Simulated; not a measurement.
# Bands, cutoff and cost in G0W0 for SiO2 (Quartz)

How do accuracy and time trade against each other in G0W0 on SiO2 (Quartz)?

Program: an electronic-structure code. Level of theory: G0W0 on PBE, plane waves, PAW. Results are calculated unless marked as measured.

### 1. The structure

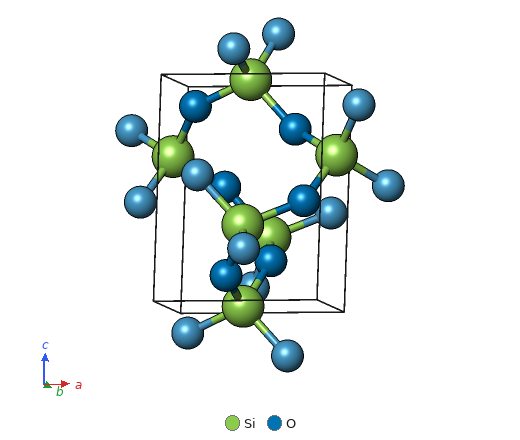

The cell as given, slightly off an axis (silicon green, oxygen blue). Some periodic images of atoms are drawn too.

As a file:

```cif
data_structure
_symmetry_space_group_name_H-M 'P3_121'
_symmetry_Int_Tables_number 152
_cell_length_a 4.9158
_cell_length_b 4.9158
_cell_length_c 5.4091
_cell_angle_alpha 90.000
_cell_angle_beta 90.000
_cell_angle_gamma 120.000
_cell_volume 113.20
loop_
_atom_site_label
_atom_site_type_symbol
_atom_site_symmetry_multiplicity
_atom_site_Wyckoff_symbol
_atom_site_fract_x
_atom_site_fract_y
_atom_site_fract_z
_atom_site_occupancy
Si1 Si 3 a 0.53030 0.00000 0.33333 1
O1 O 6 c 0.14620 0.41420 0.88100 1
```

The cell and positions come from the Crystallography Open Database and are kept as given unless a step says otherwise. The default PAW set here is soft_2. Its files were made with PBE.

### 2. 85 empty bands, screening to 48 eV

G0W0 replaces the xc potential by the self-energy, built once from these orbitals. Only a window of levels is corrected, while the sums run over the empty bands that the input names.

File input.yaml:

```yaml
crystal:
  lattice:
    - [4.9158, 0.0, 0.0]
    - [-2.4579, 4.2572076799, 0.0]
    - [0.0, 0.0, 5.4091]
  atoms:
    - { symbol: Si, position: [0.5303, 0.0, 0.3333333333] }
    - { symbol: Si, position: [0.0, 0.5303, 0.6666666667] }
    - { symbol: Si, position: [0.4697, 0.4697, 0.0] }
    - { symbol: O, position: [0.1462, 0.4142, 0.881] }
    - { symbol: O, position: [0.5858, 0.732, 0.2143333333] }
    - { symbol: O, position: [0.268, 0.8538, 0.5476666667] }
    - { symbol: O, position: [0.4142, 0.1462, 0.119] }
    - { symbol: O, position: [0.732, 0.5858, 0.7856666667] }
    - { symbol: O, position: [0.8538, 0.268, 0.4523333333] }
kpoints:
  mp_grid: { grid: [6, 6, 4] }
hamiltonian:
  xc: pbe
scf:
  occupations: { method: fixed }
gw:
  n_empty_bands: 85
  ecut_chi: 48
  qp_bands: [v3, c3]
  qp_kpoints: band_edges
  screening: { model: contour_deformation }
```

The run is started by

```
> dft run input.yaml --threads 3 --pin off --max-ram 92160MiB --backend cuda --events-out ev --progress --plain --runs-dir out --devices 1 --max-vram 13GiB
```

Numbers of over 12 decimals in the logs are rounded to 6 here.

The program printed:

```text
GPUs: using 1 of 1 available (devices: 1).
Engine: dft, x86_64-unknown-linux-gnu
Pseudopotentials: kind: paw
Pseudopotential: Si, paw, valence charge 4, recommended cutoff 420 eV (normal), Si.paw
Pseudopotential: O, paw, valence charge 6, recommended cutoff 420 eV (normal), O.paw
Functional definition: PBE
  parameter kappa = 0.804
  parameter beta = 0.066725
  exchange = pbe_x(kappa = kappa, mu = beta*pi^2/3)
  correlation = pbe_c(beta = beta)
device memory: the entry about to start is reckoned to put 1.4 GiB on a device that reports 28.7 GiB free (of which the cap on the GPU budget leaves the run 13.0 GiB)
GPU FFT provider: cuFFT
GPU libraries: cuBLAS 13.8.2, cuFFT 12.4.0, cuSOLVER 12.3.4
Crystal: 9 atoms, lattice volume = 113.199 Å³
Basis set: ecut = 420 eV, 2209 PW (Γ)
Bands: 33, of which v1, the nominal top of the filled ones, is band 24 counted from 1 (23 counted from 0)
Symmetry: 6 space group operations
Space group: P3121 (ITA 152), of the structure as read, at distance tolerance 4.8e-5 Å
k-points: 24 of 144 (time reversal used)
Non-local potential: Si, projectors of the file, l = 0: 2, l = 1: 2, l = 2: 2
Non-local potential: O, projectors of the file, l = 0: 2, l = 1: 2, l = 2: 1
PAW form: soft (Blöchl's): semilocal exchange-correlation on the pseudo side does not see the compensation charge
PAW one-centre angular grid: Si, 110 points (default); XC on 64 Gauss nodes
PAW one-centre angular grid: O, 110 points (default); XC on 64 Gauss nodes
Initial density: superposition of atomic densities (neutral atoms: chi_scale 0, normalization atom), corrected by the library's trained network
Initial wavefunctions: pseudopotential atomic-orbital guess
GPU buffer pool allocated for 51840 grid points (all kernels)
GPU transforms: local potential and band sums: pruned to the plane-wave sphere, on 36×36×40
Functional: x = pbe(κ = 0.804, μ = 0.219515), c = pbe(β = 0.066725)
SCF iter   1: F=—  HF=-5322.118245 eV  |F-HF|=—  |Δ(HF+E_count)|=         —  Δρ=1.33e-3  dr2=1.06e-3  ethr=1.77e-3  ⟨swp⟩=4.9  Hψ=3649  notcnv=0  defer=151
preconditioner: auto → Resta (q_TF=auto, 2.365 Å⁻¹)  ε∞=3.0  [insulator: Δε(μ)=5.992 eV  Ē_g=17.045 eV  n_scr=22 (ndim 8)  ℏωp=24.2 eV  f_vac=0.113  ε∞_Penn≈3.0]
SCF iter   2: F=—  HF=-5322.119734 eV  |F-HF|=—  |Δ(HF+E_count)|=   1.49e-3  Δρ=5.98e-4  dr2=1.38e-4  ethr=2.21e-6  ⟨swp⟩=2.2  Hψ=1482  notcnv=0  defer=166
SCF iter   3: F=—  HF=-5322.120153 eV  |F-HF|=—  |Δ(HF+E_count)|=   4.19e-4  Δρ=2.56e-4  dr2=3.26e-5  ethr=2.88e-7  ⟨swp⟩=2.0  Hψ=1201  notcnv=0  defer=166
SCF iter   4: F=—  HF=-5322.120278 eV  |F-HF|=—  |Δ(HF+E_count)|=   1.25e-4  Δρ=3.69e-5  dr2=1.54e-6  ethr=6.79e-8  ⟨swp⟩=2.0  Hψ=1343  notcnv=0  defer=165
iter 5 did not close the SCF: its close was put off for the readings that it lacked (scf_convergence_deferred on its scf_iter line)
SCF iter   5: F=-5322.120281 eV  HF=-5322.120281 eV  |F-HF|=2.13e-7  |Δ(HF+E_count)|=   2.74e-6  Δρ=8.57e-6  dr2=8.56e-8  ethr=3.21e-9  ⟨swp⟩=2.0  Hψ=1147  notcnv=0  defer=165
SCF iter   6: F=-5322.120281 eV  HF=-5322.120281 eV  |F-HF|=5.63e-9  |Δ(HF+E_count)|=   2.33e-7  Δρ=1.96e-6  dr2=3.76e-9  ethr=1.78e-10  ⟨swp⟩=10.5  Hψ=4048  notcnv=0
SCF 1 converged in 6 iterations: F = -5322.120281 eV  dr2 = 3.76e-9
  greatest PAW one-centre occupation: 0.863 electrons in one spin orbital (limit 2), on the O atom at site 8 (counted from 0), in its partial waves of l = 0
device memory: the entry about to start is reckoned to put 1.4 GiB (of the 1.5 GiB reckoned in all, the device holds 0.2 GiB already) on a device that reports 27.8 GiB free (of which the cap on the GPU budget leaves the run 12.9 GiB)
NSCF: frozen V_eff on 24 k-points, pencils in batches of 32, up to order 132
the band table was solved once the SCF had ended and its energy, with any forces and stress, was formed, with the checks that follow a solve (3445 applications of the Hamiltonian). They found nothing against the state; the energy, forces and stress were not computed again (output.eigenvalues in the input reference)
device memory: the entry about to start is reckoned to put 4.0 GiB on a device that reports 21.1 GiB free (of which the cap on the GPU budget leaves the run 13.0 GiB)
NSCF: frozen V_eff on 24 k-points
G₀W₀ screening: q 1/24
[... further progress lines ...]
SCF converged after 6 iterations
Free energy (F): -5322.120281 eV
Harris-Foulkes:  -5322.120281 eV  (|F-HF|=5.63e-9)
Internal energy: -5322.120281 eV  (E = F + TS)
E sigma→0 (E₀):  -5322.120281 eV
Fermi energy:    2.534941 eV
--- Per-component energies (eV) ---
  E_band       = -205.712594
  E_kinetic    = 1211.149593
  E_local      = -2960.025541  (includes V_loc(G=0)·N_el)
  E_nonlocal   = 361.564207
  E_hartree    = 1062.314959
  E_xc         = -613.780584
  E_vxc        = -712.560522  (∫ρ·V_xc dr)
  E_paw        = -2494.383670  (= ΣΔE_a)
  E_vpaw       = -230.485041  (= ΣTr[D̂ρ^β])
  E_aug_tail   = 0.015659  (compensation charges beyond the density's cutoff)
  E_ewald      = -1888.974903
  E_smearing   = -0.000000  (= −TS)
  E_closure    = 0.000000  (closes the sum)
  Σ components = -5322.120281   (vs F -5322.120281, Δ=0.00e0)
--- Band table (eV; the first three rows and the last of 24) ---
  k-point 0: bands = [... 20 lower, 1.5355, 1.8491, 2.2214, 2.2214, 8.5304, 11.8538, 11.8538, 12.3090, ... 5 higher]
  k-point 1: bands = [... 20 lower, 1.4657, 2.0012, 2.3105, 2.4404, 9.1286, 11.6806, 11.7919, 11.8117, ... 5 higher]
  k-point 2: bands = [... 20 lower, 1.3346, 2.3207, 2.3207, 2.4441, 10.4816, 10.4816, 11.5997, 12.2849, ... 5 higher]
  k-point 23: bands = [... 20 lower, 1.5978, 1.7710, 1.9498, 1.9498, 11.5467, 12.3426, 12.3426, 12.6360, ... 5 higher]
--- G₀W₀: contour deformation, 5 samples at zero and on the imaginary axis and 2 off it, 144 q-points, 85 empty bands' worth ---
  eigenvalues of the whole cell's RPA ε∞ on this k-mesh (on a slab, of 1 + 4πα/V) = 2.3557, 2.3557, 2.3876; static W/v taken at q = 0 is 0.422147
  bands read: the sum over 109 bands ends inside a degenerate multiplet in 2 slots, whose members it reads at an even weight; the widest, k=21: bands 109 to 110 (counted from 1) at 1/2 each
  gw.qp_kpoints: band_edges: 23 of 24 stored k-points solved, in 1 pass; an edge of the gap read off the rows below is read off those points alone
    valence top: of the k-points left out ik 23 came nearest to being solved in a further pass, in band 24 (counted from 1, as in the quasiparticle table): it holds the edge there only if its correction is more favourable than any solved in that band by at least 0.585 eV; those differ by 0.071 eV
    conduction bottom: of the k-points left out ik 23 came nearest to being solved in a further pass, in band 25 (counted from 1, as in the quasiparticle table): it holds the edge there only if its correction is more favourable than any solved in that band by at least 3.016 eV; those differ by 0.924 eV
    ik  band        ε_KS         Σx   Σc(E_QP)       V_xc       Z   E_QP_lin       E_QP  E_QP is
     0    22      1.8491   -26.3960     4.5278   -20.3047  0.8179     0.2646     0.2856  root
     0    23      2.2214   -26.2882     4.4600   -20.3223  0.8198     0.6967     0.7155  root
     0    24      2.2214   -26.2882     4.4600   -20.3223  0.8198     0.6967     0.7155  root
     0    25      8.5304    -7.8343    -3.2860   -12.4180  0.8737     9.8366     9.8281  root
     0    26     11.8538    -6.5913    -3.5252   -11.9226  0.8645    13.6801    13.6600  root
     0    27     11.8538    -6.5913    -3.5252   -11.9226  0.8645    13.6801    13.6600  root
     1    22      2.0012   -26.5017     4.5197   -20.4451  0.8185     0.4443     0.4643  root
     1    23      2.3105   -26.5718     4.5024   -20.5779  0.8195     0.8005     0.8190  root
     1    24      2.4404   -26.7474     4.4863   -20.8049  0.8205     0.9670     0.9842  root
     1    25      9.1286    -8.2682    -3.2573   -12.9364  0.8704    10.5500    10.5395  root
     1    26     11.6806    -6.7827    -3.5811   -12.1758  0.8653    13.5127    13.4926  root
     1    27     11.7919    -8.0166    -3.4944   -13.3928  0.8602    13.6965    13.6737  root
     2    22      2.3207   -26.7703     4.5097   -20.7826  0.8197     0.8248     0.8427  root
     2    23      2.3207   -26.7703     4.5097   -20.7826  0.8197     0.8248     0.8427  root
     2    24      2.4441   -26.7560     4.4982   -20.7935  0.8200     0.9623     0.9798  root
     2    25     10.4816    -8.7011    -3.3063   -13.6504  0.8641    12.1404    12.1246  root
     2    26     10.4816    -8.7011    -3.3063   -13.6504  0.8641    12.1404    12.1246  root
     2    27     11.5997    -4.5470    -3.5022    -9.5231  0.8722    13.0863    13.0736  root
     3    22      1.7514   -26.2529     4.5288   -20.1456  0.8178     0.1513     0.1729  root
     3    23      2.2746   -26.4914     4.4871   -20.5131  0.8197     0.7649     0.7834  root
     3    24      2.3107   -26.4777     4.4747   -20.5167  0.8200     0.8062     0.8245  root
     3    25      8.9546    -8.1489    -3.2648   -12.7936  0.8713    10.3445    10.3345  root
     3    26     11.8319    -6.8566    -3.5726   -12.2814  0.8641    13.7054    13.6841  root
     3    27     11.8922    -6.7713    -3.5937   -12.2211  0.8639    13.7699    13.7483  root
[...]
21    26     11.4681    -8.5371    -3.4853   -13.8607  0.8603    13.3278    13.3063  root
    21    27     11.9529    -8.6271    -3.4140   -13.9157  0.8585    13.8505    13.8276  root
    22    22      1.9843   -26.4401     4.5156   -20.4018  0.8186     0.4420     0.4616  root
    22    23      2.0250   -26.5594     4.5277   -20.5231  0.8184     0.4972     0.5164  root
    22    24      2.3363   -26.5828     4.4844   -20.6214  0.8200     0.8414     0.8593  root
    22    25     11.4691    -9.8780    -3.7359   -15.7658  0.8562    13.6517    13.6210  root
    22    26     11.7830    -7.2892    -3.4048   -12.3412  0.8637    13.4473    13.4302  root
    22    27     12.1394    -8.4920    -3.4623   -13.8461  0.8583    14.0547    14.0311  root
```

The job ended after 36 s (1 × NVIDIA H100 80GB HBM3 (shared by 6 runs) with 3 threads of AMD EPYC 7R13 (Zen 3), shared host; peak memory 1.2 GiB).

This step gave:

- bands summed: 109
- RPA ε∞ on this mesh (eigenvalues): 2.356, 2.356, 2.388
- plane waves in the screening matrix: 85
- q-points in the mesh: 144
- G0W0 gap on the mesh: 8.728 eV
- k of the valence top: 0.3333, 0.3333, 0
- k of the conduction bottom: 0, 0, 0
- starting gap on the mesh: 5.995 eV
- Z at the valence top: 0.8208
- Z at the conduction bottom: 0.8737
- least direct G0W0 gap on the computed points: 9.113 eV

The gap on the mesh goes from 6.00 eV to 8.73 eV, a correction of +2.73 eV. Between the two edge states, bare exchange in place of the xc potential would open the gap by 10.50 eV, and correlation takes back 7.77 eV.

### 3. 241 empty bands, screening to 96 eV

Bands and screening cutoff are moved together, since each hides the error of the other.

input.yaml: that of step 2 with these lines changed.

```diff
@@ -22,4 +22,4 @@
 gw:
-  n_empty_bands: 85
-  ecut_chi: 48
+  n_empty_bands: 241
+  ecut_chi: 96
   qp_bands: [v3, c3]
```

The program printed:

```text
GPUs: using 1 of 1 available (devices: 1).
[...]
GPU FFT provider: cuFFT
GPU libraries: cuBLAS 13.8.2, cuFFT 12.4.0, cuSOLVER 12.3.4
Crystal: 9 atoms, lattice volume = 113.199 Å³
Basis set: ecut = 420 eV, 2209 PW (Γ)
Bands: 33, of which v1, the nominal top of the filled ones, is band 24 counted from 1 (23 counted from 0)
Symmetry: 6 space group operations
[...]
k-points: 24 of 144 (time reversal used)
[...]
GPU buffer pool allocated for 51840 grid points (all kernels)
[...]
SCF iter   1: F=—  HF=-5322.118245 eV  |F-HF|=—  |Δ(HF+E_count)|=         —  Δρ=1.33e-3  dr2=1.06e-3  ethr=1.77e-3  ⟨swp⟩=4.9  Hψ=3649  notcnv=0  defer=151
[...]
SCF iter   6: F=-5322.120281 eV  HF=-5322.120281 eV  |F-HF|=5.63e-9  |Δ(HF+E_count)|=   2.33e-7  Δρ=1.96e-6  dr2=3.76e-9  ethr=1.78e-10  ⟨swp⟩=10.5  Hψ=4048  notcnv=0
SCF 1 converged in 6 iterations: F = -5322.120281 eV  dr2 = 3.76e-9
[...]
NSCF: frozen V_eff on 24 k-points, pencils in batches of 32, up to order 132
[...]
NSCF: frozen V_eff on 24 k-points
G₀W₀ screening: q 1/24
[... further progress lines ...]
SCF converged after 6 iterations
Free energy (F): -5322.120281 eV
[...]
Internal energy: -5322.120281 eV  (E = F + TS)
E sigma→0 (E₀):  -5322.120281 eV
Fermi energy:    2.534941 eV
[...]
--- Band table (eV; the first three rows and the last of 24) ---
  k-point 0: bands = [... 20 lower, 1.5355, 1.8491, 2.2214, 2.2214, 8.5304, 11.8538, 11.8538, 12.3090, ... 5 higher]
  k-point 1: bands = [... 20 lower, 1.4657, 2.0012, 2.3105, 2.4404, 9.1286, 11.6806, 11.7919, 11.8117, ... 5 higher]
  k-point 2: bands = [... 20 lower, 1.3346, 2.3207, 2.3207, 2.4441, 10.4816, 10.4816, 11.5997, 12.2849, ... 5 higher]
  k-point 23: bands = [... 20 lower, 1.5978, 1.7710, 1.9498, 1.9498, 11.5467, 12.3426, 12.3426, 12.6360, ... 5 higher]
[...]
0    22      1.8491   -26.3960     4.3928   -20.3047  0.8087     0.1263     0.1507  root
     0    23      2.2214   -26.2882     4.3138   -20.3223  0.8104     0.5471     0.5693  root
     0    24      2.2214   -26.2882     4.3138   -20.3223  0.8104     0.5471     0.5693  root
     0    25      8.5304    -7.8343    -3.3959   -12.4180  0.8688     9.7250     9.7181  root
     0    26     11.8538    -6.5913    -3.8203   -11.9226  0.8597    13.3786    13.3649  root
     0    27     11.8538    -6.5913    -3.8203   -11.9226  0.8597    13.3786    13.3649  root
     1    22      2.0012   -26.5017     4.3828   -20.4451  0.8091     0.3042     0.3274  root
     1    23      2.3105   -26.5718     4.3561   -20.5779  0.8097     0.6509     0.6727  root
[...]
22    24      2.3363   -26.5828     4.3369   -20.6214  0.8103     0.6905     0.7118  root
    22    25     11.4691    -9.8780    -3.9870   -15.7658  0.8496    13.3928    13.3699  root
    22    26     11.7830    -7.2892    -3.6186   -12.3412  0.8585    13.2289    13.2164  root
    22    27     12.1394    -8.4920    -3.6971   -13.8461  0.8520    13.8138    13.7964  root
```

Run time: 66 s. Hardware: 1 × NVIDIA H100 80GB HBM3 (shared by 6 runs) with 3 threads; peak memory 1.6 GiB; 1.9 min of CPU time.

This step gave:

```
bands summed                                 : 265
RPA ε∞ on this mesh (eigenvalues)            : 2.353, 2.353, 2.385
plane waves in the screening matrix          : 237
q-points in the mesh                         : 144
G0W0 gap on the mesh                         : 8.766 eV
k of the valence top                         : 0.3333, 0.3333, 0
k of the conduction bottom                   : 0, 0, 0
starting gap on the mesh                     : 5.995 eV
Z at the valence top                         : 0.8107
Z at the conduction bottom                   : 0.8688
least direct G0W0 gap on the computed points : 9.149 eV
```

Against the run with 6×6×4 mesh, 85 empty bands, screening to 48 eV, the gap moves by +0.04 eV.

### 4. 520 empty bands, screening to 160 eV

input.yaml: that of step 3 with these lines changed.

```diff
@@ -22,4 +22,4 @@
 gw:
-  n_empty_bands: 241
-  ecut_chi: 96
+  n_empty_bands: 520
+  ecut_chi: 160.0
   qp_bands: [v3, c3]
```

The program printed:

```text
GPUs: using 1 of 1 available (devices: 1).
[...]
GPU FFT provider: cuFFT
GPU libraries: cuBLAS 13.8.2, cuFFT 12.4.0, cuSOLVER 12.3.4
Crystal: 9 atoms, lattice volume = 113.199 Å³
Basis set: ecut = 420 eV, 2209 PW (Γ)
Bands: 33, of which v1, the nominal top of the filled ones, is band 24 counted from 1 (23 counted from 0)
Symmetry: 6 space group operations
[...]
k-points: 24 of 144 (time reversal used)
[...]
1    23      2.3105   -26.5718     4.0892   -20.5779  0.8057     0.3759     0.4058  root
[...]
22    24      2.3363   -26.5828     4.0671   -20.6214  0.8062     0.4128     0.4420  root
    22    25     11.4691    -9.8780    -4.1311   -15.7658  0.8471    13.2449    13.2258  root
    22    26     11.7830    -7.2892    -3.7370   -12.3412  0.8569    13.1083    13.0981  root
    22    27     12.1394    -8.4920    -3.8356   -13.8461  0.8502    13.6721    13.6579  root
[key lines of the parts left out:]
SCF converged after 6 iterations
Free energy (F): -5322.120281 eV
Fermi energy:    2.534941 eV
```

Elapsed: 5.2 min, on 1 × NVIDIA H100 80GB HBM3 (shared by 6 runs) with 3 threads; peak memory 2.8 GiB.

Numbers from this step:

- bands summed: 544
- RPA ε∞ on this mesh (eigenvalues): 2.334, 2.334, 2.365
- plane waves in the screening matrix: 527
- G0W0 gap on the mesh: 8.992 eV
- k of the valence top: 0.3333, 0.3333, 0
- k of the conduction bottom: 0, 0, 0
- starting gap on the mesh: 5.995 eV
- least direct G0W0 gap on the computed points: 9.362 eV

Against the run with 6×6×4 mesh, 241 empty bands, screening to 96 eV, the gap moves by +0.23 eV.

### 5. Changing the k mesh: 3×3×2 mesh, 241 empty bands, screening to 96 eV

A second mesh at equal bands and cutoff isolates the sampling error. Bands and cutoff differ from the step before, so it is read against an earlier run that matches them.

input.yaml: that of step 4 with these lines changed.

```diff
@@ -16,3 +16,3 @@
 kpoints:
-  mp_grid: { grid: [6, 6, 4] }
+  mp_grid: { grid: [3, 3, 2] }
 hamiltonian:
@@ -22,4 +22,4 @@
 gw:
-  n_empty_bands: 520
-  ecut_chi: 160.0
+  n_empty_bands: 241
+  ecut_chi: 96
   qp_bands: [v3, c3]
```

The program printed:

```text
GPUs: using 1 of 1 available (devices: 1).
[...]
GPU FFT provider: cuFFT
GPU libraries: cuBLAS 13.8.2, cuFFT 12.4.0, cuSOLVER 12.3.4
Crystal: 9 atoms, lattice volume = 113.199 Å³
Basis set: ecut = 420 eV, 2209 PW (Γ)
Bands: 33, of which v1, the nominal top of the filled ones, is band 24 counted from 1 (23 counted from 0)
Symmetry: 6 space group operations
[...]
k-points: 6 of 18 (time reversal used)
[...]
1    23      2.3208   -26.7978     4.3898   -20.7826  0.8094     0.6741     0.6955  root
[...]
4    24      2.5351   -26.8669     4.3572   -20.9198  0.8102     0.9250     0.9451  root
     4    25     11.4682    -8.5156    -3.7272   -13.8606  0.8535    13.1023    13.0860  root
     4    26     11.4682    -8.5156    -3.7272   -13.8606  0.8535    13.1023    13.0860  root
     4    27     11.9531    -8.6103    -3.6597   -13.9157  0.8514    13.6159    13.5987  root
[key lines of the parts left out:]
SCF converged after 6 iterations
Free energy (F): -5322.120973 eV
Fermi energy:    2.535061 eV
```

Run time: 9.9 s. Hardware: 1 × NVIDIA H100 80GB HBM3 (shared by 6 runs) with 3 threads; peak memory 1.2 GiB.

This step gave:

| Item | Value |
| --- | --- |
| bands summed | 265 |
| RPA ε∞ on this mesh (eigenvalues) | 2.356, 2.356, 2.386 |
| plane waves in the screening matrix | 237 |
| G0W0 gap on the mesh | 8.782 eV |
| k of the valence top | 0.3333, 0.3333, 0 |
| k of the conduction bottom | 0, 0, 0 |
| starting gap on the mesh | 5.995 eV |
| least direct G0W0 gap on the computed points | 9.164 eV |

Against the run with 6×6×4 mesh, 241 empty bands, screening to 96 eV, the gap moves by +0.016 eV.

(Continued in part 2 of 2.)

[Paths, hosts, dates, memory and timing lines, banners, echoed tables and standing remarks are left out of the program output.]

[Logs are printed without paths, hosts, clocks, repeated set-up lines and the standing remarks that a program may print on its own settings, such as how far it seeks lower states.]

[Runs of the session that timed out or met a known fault of the program may be left out.]

[Cells called generated may have been cut or substituted from an entry of the Crystallography Open Database or the Materials Project.]

[Hosts, paths, dates, database ids (printed as entryN), source tags and the programs' standing remarks are cut or masked in the printed files.]
